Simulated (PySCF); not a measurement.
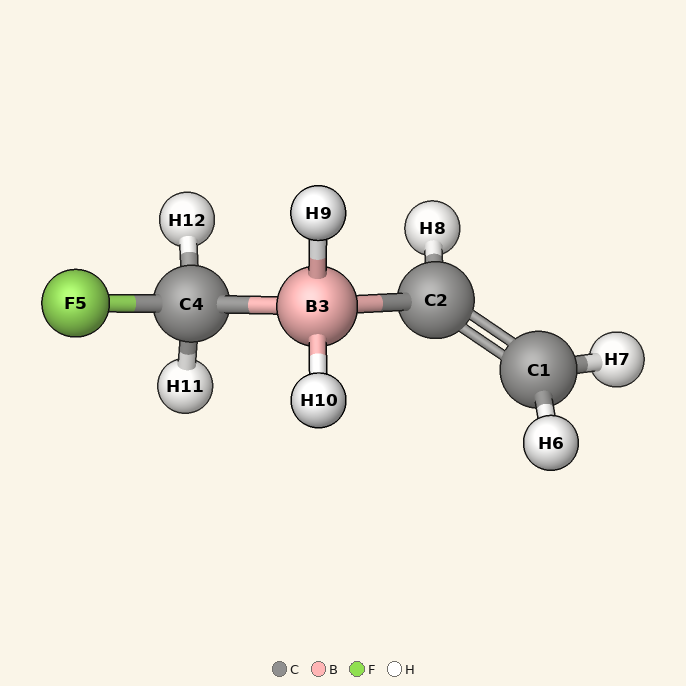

Atoms carry their numbers in the input. State: charge −1, singlet. The computed structure is the end point of a GFN2-xTB optimisation. No frequency run is at hand to confirm it as a minimum.

Which atoms are bonded, and how long are the bonds?

| bond | length (Å) | order |
| --- | --- | --- |
| C1–C2 | 1.324 | double |
| C1–H6 | 1.082 | single |
| C1–H7 | 1.092 | single |
| C2–B3 | 1.615 | single |
| C2–H8 | 1.096 | single |
| B3–C4 | 1.654 | single |
| B3–H9 | 1.218 | single |
| B3–H10 | 1.212 | single |
| C4–F5 | 1.413 | single |
| C4–H11 | 1.100 | single |
| C4–H12 | 1.100 | single |

Timing: the TDDFT CAM-B3LYP/def2-SVPD run behind this (12 atoms in its input) took 42 s of wall time on one thread of Intel Xeon at 2.7 GHz, with a peak memory of 0.69 GiB. The host was shared, so the time is rough.
